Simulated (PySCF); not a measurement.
Ho²⁺: atomic calculation

- system: Ho²⁺, configuration 1s2 2s2 2p6 3s2 3p6 3d10 4s2 4p6 4d10 4f10 5s2 5p6 5d1, multiplicity 6.
- method: unrestricted M06-L, x2c-TZVPPall plus 1 even-tempered diffuse shell per l, spin-free X2C-1e, Gaussian nucleus (PySCF)

### Input
```python
from pyscf import gto, scf, dft, mp, cc
import basis_set_exchange as bse
mol = gto.M(atom="Ho 0 0 0", charge=2, spin=5, symmetry="D2h",
            basis=gto.basis.parse(bse.get_basis("x2c-TZVPPall", elements=["Ho"], fmt="nwchem", header=False, augment_diffuse=1)),
            nucmod="G")
mf = dft.UKS(mol, xc="M06L").sfx2c1e()
mf.irrep_nelec = {'Ag': (9, 9), 'B1g': (3, 2), 'B2g': (2, 2), 'B3g': (2, 2), 'Au': (1, 0), 'B1u': (6, 4), 'B2u': (6, 6), 'B3u': (6, 5)}
mf.kernel()
```

The script is an equivalent of what the driver set up; the driver started from orbitals of its own, so the log can be shorter than this script's would be, and it computed the properties (radii, ⟨L²⟩, response) afterwards. It held the occupations shell by shell, which the script's counts by irreducible representation don't always enforce.

Hardware: 1 thread of Arm Neoverse V1, 23 GiB of memory available, shared host.

Launched within a batch (the task file carries these settings):
```bash
OMP_NUM_THREADS=1 python <driver script> TASK.json OUT
```

### The program's output (extracts)
```
damping factor = 0
level_shift factor = 0
DIIS = <class 'pyscf.scf.diis.CDIIS'>
diis_start_cycle = 1
diis_space = 10
diis_damp = 0
SCF conv_tol = 1e-09
SCF conv_tol_grad = None
number electrons alpha = 35  beta = 30
XC functionals = M06L
    Y. Zhao and D. G. Truhlar.,  J. Chem. Phys. 125, 194101 (2006)
    Y. Zhao and D. G. Truhlar.,  J. Chem. Phys. 125, 194101 (2006)
    Y. Zhao and D. G. Truhlar.,  Theor. Chem. Acc. 120, 215 (2008)
cycle= 1 E= -12614.9051108211  delta_E= -0.0175  |g|= 0.289  |ddm|= 0.235
cycle= 2 E= -12614.884967782  delta_E= 0.0201  |g|= 0.565  |ddm|= 0.286
cycle= 3 E= -12614.9135006968  delta_E= -0.0285  |g|= 0.0189  |ddm|= 0.169
cycle= 4 E= -12614.9135528457  delta_E= -5.21e-05  |g|= 0.00186  |ddm|= 0.0118
cycle= 5 E= -12614.9135535079  delta_E= -6.62e-07  |g|= 0.000252  |ddm|= 0.00147
cycle= 6 E= -12614.9135535423  delta_E= -3.45e-08  |g|= 2.61e-05  |ddm|= 0.000549
cycle= 7 E= -12614.9135535426  delta_E= -2.26e-10  |g|= 4.69e-06  |ddm|= 3.23e-05
converged SCF energy = -12614.9135535426  <S^2> = 8.7541855  2S+1 = 6.001395
```

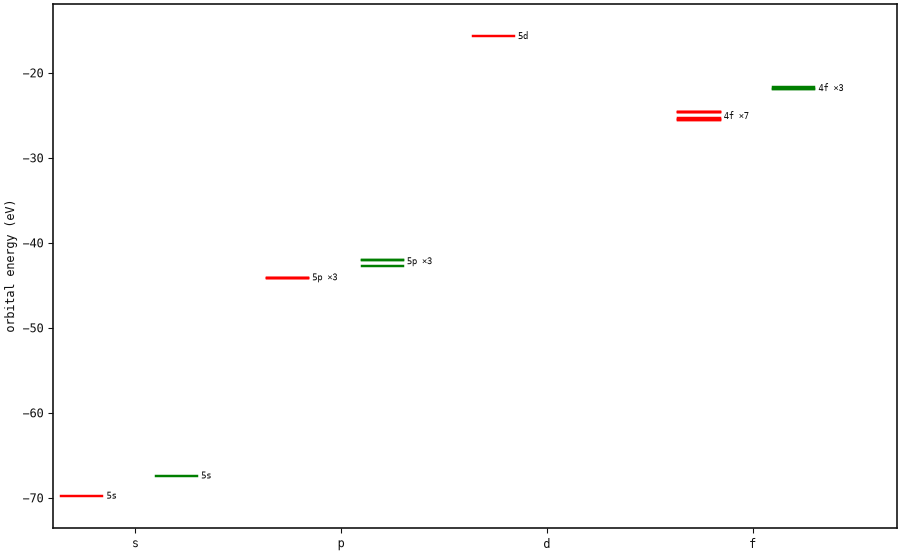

Figure 1. Orbital energies of the mean field, from the top down to −69.8 eV, by angular momentum, α spin at the left of each column and β at the right; ×n counts the orbitals under one label. Empty levels that the record names by l alone aren't drawn. The highest filled orbital is 5d α at −15.7 eV, the lowest empty one f β at −20.0 eV.

### Key numbers

- outcome: converged
- total energy: −12614.9136 hartree
- ⟨S²⟩: 8.754
- ⟨L²⟩: 40.00
- SCF iterations: 7
- wall time: 19 s

### Notes

This is not the ground configuration of the species. ⟨L²⟩ departs from that of the intended term, so the determinant mixes terms.
